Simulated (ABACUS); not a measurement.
**Band-structure run of PbHNO$_{4}$ (part 1 of 2)**

PbHNO$_{4}$ (P1, 7 atoms in the cell), computed with Kohn-Sham DFT of a periodic cell, PBE, SG15 ONCV 1.2 PBE, no spin polarisation (ABACUS 3.10.1).

The structure was built on a prototype by a generator; it need not be a known phase. It belongs to a series of runs on one base structure; here: bands on the converged density.

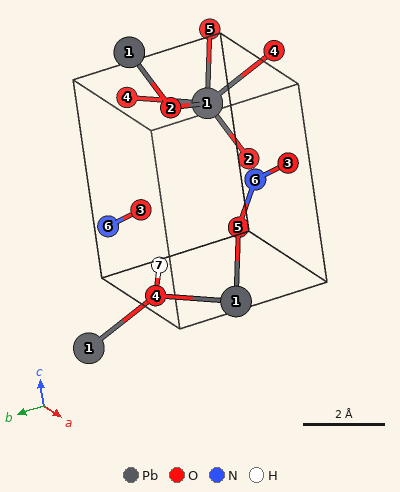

*The structure (ball-and-stick view of the cell of the calculation, seen at an oblique angle; bonded neighbours outside the cell are drawn too; atoms are numbered from 1 in the order of the input).*

**The input**
```
INPUT_PARAMETERS
suffix              HPbNO4
calculation         nscf
basis_type          lcao
pseudo_dir          ./
orbital_dir         ./
symmetry            -1
dft_functional      pbe
ecutwfc             100.0
pseudo_rcut         7
nspin               1
nbands              33
ks_solver           genelpa
smearing_method     fd
smearing_sigma      0.00367493
scf_thr             1e-07
scf_nmax            100
mixing_type         broyden
mixing_beta         0.7
init_chg            file
out_band            1
```

**File STRU**
```
ATOMIC_SPECIES
Pb 207.2000 Pb_ONCV_PBE-1.2.upf
O 15.9990 O_ONCV_PBE-1.2.upf
N 14.0070 N_ONCV_PBE-1.2.upf
H 1.0080 H_ONCV_PBE-1.2.upf

NUMERICAL_ORBITAL
Pb_confined-atom_8au_3s3p3d1f.orb
O_confined-atom_6au_3s3p2d1f.orb
N_confined-atom_6au_3s3p2d1f.orb
H_confined-atom_6au_3s2p.orb

LATTICE_CONSTANT
1.8897261246

LATTICE_VECTORS
3.8572438700 0.0000000000 0.0000000000
0.1756785447 4.3343047394 0.0000000000
0.7026522157 0.8182788402 5.8863774662

ATOMIC_POSITIONS
Direct

Pb
0.0
1
0.6459700000 0.4465100000 0.9168500000 1 1 1

O
0.0
4
0.1695800000 0.4700700000 0.7776800000 1 1 1
0.6291900000 0.9704500000 0.4984500000 1 1 1
0.5642400000 0.9258300000 0.0384900000 1 1 1
0.7802200000 0.4225000000 0.3195100000 1 1 1

N
0.0
1
0.7147400000 0.2381000000 0.5005800000 1 1 1

H
0.0
1
0.6151100000 0.8955900000 0.1984400000 1 1 1
```

**File KPT**
```
K_POINTS
11
Line
0.00000000 -0.50000000 0.00000000 6 // X
0.00000000 0.00000000 0.00000000 6 // G
-0.50000000 0.00000000 0.00000000 1 // Y
-0.50000000 -0.50000000 0.00000000 6 // L
0.00000000 0.00000000 0.00000000 6 // G
0.00000000 0.00000000 -0.50000000 1 // Z
0.00000000 -0.50000000 -0.50000000 6 // N
0.00000000 0.00000000 0.00000000 6 // G
-0.50000000 0.00000000 -0.50000000 1 // M
-0.50000000 -0.50000000 -0.50000000 6 // R
0.00000000 0.00000000 0.00000000 1 // G
```

Run on 4 threads of Intel Xeon (Sapphire Rapids), 192 GiB of memory available, shared host.

Launched with:
```bash
OMP_NUM_THREADS=1 mpirun -np 4 abacus > log
```

**Log**
```
ABACUS v3.10.1

               Atomic-orbital Based Ab-initio Computation at UStc

 ------------------------------------------------------------------------------------

 READING GENERAL INFORMATION
                           global_out_dir = OUT.HPbNO4/
                           global_in_card = INPUT
                               pseudo_dir = ./
                              orbital_dir = ./
                                    DSIZE = 4
                                    GSIZE = 1

 READING UNITCELL INFORMATION
                                    ntype = 4
                  lattice constant (Bohr) = 1.88973
              lattice constant (Angstrom) = 1

 READING ATOM TYPE 1
                               atom label = Pb
                      L=0, number of zeta = 3
                      L=1, number of zeta = 3
                      L=2, number of zeta = 3
                      L=3, number of zeta = 1
             number of atom for this type = 1

 READING ATOM TYPE 2
                               atom label = O
                      L=0, number of zeta = 3
                      L=1, number of zeta = 3
                      L=2, number of zeta = 2
                      L=3, number of zeta = 1
             number of atom for this type = 4

 READING ATOM TYPE 3
                               atom label = N
                      L=0, number of zeta = 3
                      L=1, number of zeta = 3
                      L=2, number of zeta = 2
                      L=3, number of zeta = 1
             number of atom for this type = 1

 READING ATOM TYPE 4
                               atom label = H
                      L=0, number of zeta = 3
                      L=1, number of zeta = 2
             number of atom for this type = 1

                        TOTAL ATOM NUMBER = 7
DIRECT COORDINATES
    atom                   x                   y                   z     mag                  vx                  vy                  vz
taud_Pb1            0.6459700000        0.4465100000        0.9168500000  0.0000        0.0000000000        0.0000000000        0.0000000000
taud_O1            0.1695800000        0.4700700000        0.7776800000  0.0000        0.0000000000        0.0000000000        0.0000000000
taud_O2            0.6291900000        0.9704500000        0.4984500000  0.0000        0.0000000000        0.0000000000        0.0000000000
taud_O3            0.5642400000        0.9258300000        0.0384900000  0.0000        0.0000000000        0.0000000000        0.0000000000
taud_O4            0.7802200000        0.4225000000        0.3195100000  0.0000        0.0000000000        0.0000000000        0.0000000000
taud_N1            0.7147400000        0.2381000000        0.5005800000  0.0000        0.0000000000        0.0000000000        0.0000000000
taud_H1            0.6151100000        0.8955900000        0.1984400000  0.0000        0.0000000000        0.0000000000        0.0000000000

                          Volume (Bohr^3) = 664.112
                             Volume (A^3) = 98.4111

 Lattice vectors: (Cartesian coordinate: in unit of a_0)
             +3.85724                  +0                  +0
            +0.175679             +4.3343                  +0
            +0.702652           +0.818279            +5.88638
 Reciprocal vectors: (Cartesian coordinate: in unit of 2 pi/a_0)
            +0.259252          -0.0105081           -0.029486
                   -0           +0.230718          -0.0320726
                   +0                  -0           +0.169884
 The esolver type has been set to : ksdft_lcao

                PAO radial cut off (Bohr) = 7

 Read in pseudopotential file is Pb_ONCV_PBE-1.2.upf
                     pseudopotential type = NC
          exchange-correlation functional = PBE
                 nonlocal core correction = 0
                        valence electrons = 14
                                     lmax = 3
                           number of zeta = 0
                     number of projectors = 8
                           L of projector = 0
                           L of projector = 0
                           L of projector = 1
                           L of projector = 1
                           L of projector = 2
                           L of projector = 2
                           L of projector = 3
                           L of projector = 3
                PAO radial cut off (Bohr) = 7

 Read in pseudopotential file is O_ONCV_PBE-1.2.upf
                     pseudopotential type = NC
          exchange-correlation functional = PBE
                 nonlocal core correction = 0
                        valence electrons = 6
                                     lmax = 1
                           number of zeta = 0
                     number of projectors = 4
                           L of projector = 0
                           L of projector = 0
                           L of projector = 1
                           L of projector = 1
                PAO radial cut off (Bohr) = 7

 Read in pseudopotential file is N_ONCV_PBE-1.2.upf
                     pseudopotential type = NC
          exchange-correlation functional = PBE
                 nonlocal core correction = 0
                        valence electrons = 5
                                     lmax = 1
                           number of zeta = 0
                     number of projectors = 4
                           L of projector = 0
                           L of projector = 0
                           L of projector = 1
                           L of projector = 1
                PAO radial cut off (Bohr) = 7

 Read in pseudopotential file is H_ONCV_PBE-1.2.upf
                     pseudopotential type = NC
          exchange-correlation functional = PBE
                 nonlocal core correction = 0
                        valence electrons = 1
                                     lmax = 0
                           number of zeta = 0
                     number of projectors = 2
                           L of projector = 0
                           L of projector = 0
     initial pseudo atomic orbital number = 0

 SETUP THE ELECTRONS NUMBER
            electron number of element Pb = 14
      total electron number of element Pb = 14
             electron number of element O = 6
       total electron number of element O = 24
             electron number of element N = 5
       total electron number of element N = 5
             electron number of element H = 1
       total electron number of element H = 1
            AUTOSET number of electrons:  = 44
                           occupied bands = 22
                                   NLOCAL = 188
                                   NBANDS = 33
                                   NBANDS = 33
                                   NLOCAL = 188

%%%%%%%%%%%%%%%%%%%%%%%%%%%%%%%%%%%%%%%%%%%%%%%%%%%%%%%%%%%%%%%%%%%%%%%%%%%%%%%%%%%%%%%%%%%%%%%%%%%%%%%%%%
 Warning: the number of valence electrons in pseudopotential > 4 for Pb: [Xe] 4f14 5d10 6s2 6p2
 Pseudopotentials with additional electrons can yield (more) accurate outcomes, but may be less efficient.
 If you're confident that your chosen pseudopotential is appropriate, you can safely ignore this warning.
%%%%%%%%%%%%%%%%%%%%%%%%%%%%%%%%%%%%%%%%%%%%%%%%%%%%%%%%%%%%%%%%%%%%%%%%%%%%%%%%%%%%%%%%%%%%%%%%%%%%%%%%%%

 SETUP THE PLANE WAVE BASIS
 energy cutoff for charge/potential (unit:Ry) = 400
            fft grid for charge/potential = [ 48, 54, 72 ]
                        fft grid division = [ 4, 3, 3 ]
        big fft grid for charge/potential = [ 12, 18, 24 ]
                                     nbxx = 1296
                                     nrxx = 46656

 SETUP PLANE WAVES FOR CHARGE/POTENTIAL
                    number of plane waves = 89707
                         number of sticks = 1909

 PARALLEL PW FOR CHARGE/POTENTIAL
     PROC   COLUMNS(POT)             PW
        1            477          22428
        2            477          22426
        3            477          22426
        4            478          22427
 --------------- sum -------------------
        4           1909          89707
                            number of |g| = 19656
                                  max |g| = 36.1813
                                  min |g| = 0.0542592

----------- Double Check Mixing Parameters Begin ------------
mixing_type: broyden
mixing_beta: 0.7
mixing_gg0: 1
mixing_gg0_min: 0.1
mixing_ndim: 8
----------- Double Check Mixing Parameters End ------------

 SETUP K-POINTS
                                    nspin = 1
                                   nkstot = 46
K-POINTS DIRECT COORDINATES
 KPOINTS    DIRECT_X    DIRECT_Y    DIRECT_Z  WEIGHT
       1  0.00000000 -0.50000000  0.00000000  1.0000
       2  0.00000000 -0.41666667  0.00000000  1.0000
       3  0.00000000 -0.33333333  0.00000000  1.0000
       4  0.00000000 -0.25000000  0.00000000  1.0000
       5  0.00000000 -0.16666667  0.00000000  1.0000
       6  0.00000000 -0.08333333  0.00000000  1.0000
       7  0.00000000  0.00000000  0.00000000  1.0000
       8 -0.08333333  0.00000000  0.00000000  1.0000
       9 -0.16666667  0.00000000  0.00000000  1.0000
      10 -0.25000000  0.00000000  0.00000000  1.0000
      11 -0.33333333  0.00000000  0.00000000  1.0000
      12 -0.41666667  0.00000000  0.00000000  1.0000
      13 -0.50000000  0.00000000  0.00000000  1.0000
      14 -0.50000000 -0.50000000  0.00000000  1.0000
      15 -0.41666667 -0.41666667  0.00000000  1.0000
      16 -0.33333333 -0.33333333  0.00000000  1.0000
      17 -0.25000000 -0.25000000  0.00000000  1.0000
      18 -0.16666667 -0.16666667  0.00000000  1.0000
      19 -0.08333333 -0.08333333  0.00000000  1.0000
      20  0.00000000  0.00000000  0.00000000  1.0000
      21  0.00000000  0.00000000 -0.08333333  1.0000
      22  0.00000000  0.00000000 -0.16666667  1.0000
      23  0.00000000  0.00000000 -0.25000000  1.0000
      24  0.00000000  0.00000000 -0.33333333  1.0000
      25  0.00000000  0.00000000 -0.41666667  1.0000
      26  0.00000000  0.00000000 -0.50000000  1.0000
      27  0.00000000 -0.50000000 -0.50000000  1.0000
      28  0.00000000 -0.41666667 -0.41666667  1.0000
      29  0.00000000 -0.33333333 -0.33333333  1.0000
      30  0.00000000 -0.25000000 -0.25000000  1.0000
[... 16 further k points ...]

           k-point number in this process = 46
       minimum distributed K point number = 46

[... K-POINTS CARTESIAN COORDINATES: 46 rows ...]

[... K-POINTS DIRECT COORDINATES: 46 rows ...]

 SETUP PLANE WAVES FOR WAVE FUNCTIONS
     energy cutoff for wavefunc (unit:Ry) = 100
              fft grid for wave functions = [ 48, 54, 72 ]
                    number of plane waves = 13325
                         number of sticks = 531

 PARALLEL PW FOR WAVE FUNCTIONS
     PROC   COLUMNS(POT)             PW
        1            132           3330
        2            133           3331
        3            133           3332
        4            133           3332
 --------------- sum -------------------
        4            531          13325

 SET NONLOCAL PSEUDOPOTENTIAL PROJECTORS
 SET NONLOCAL PSEUDOPOTENTIAL PROJECTORS
 SET NONLOCAL PSEUDOPOTENTIAL PROJECTORS
 SET NONLOCAL PSEUDOPOTENTIAL PROJECTORS
 max number of nonlocal projetors among all species is 8

 -------------------------------------------
 NONSELF-CONSISTENT
 -------------------------------------------
```

The ABACUS run behind this (7 atoms in its input, one SCF iteration) took 3.9 s of wall time on 4 MPI ranks of Intel Xeon Platinum 8488C (Sapphire Rapids). The machine was shared, so the time is rough.
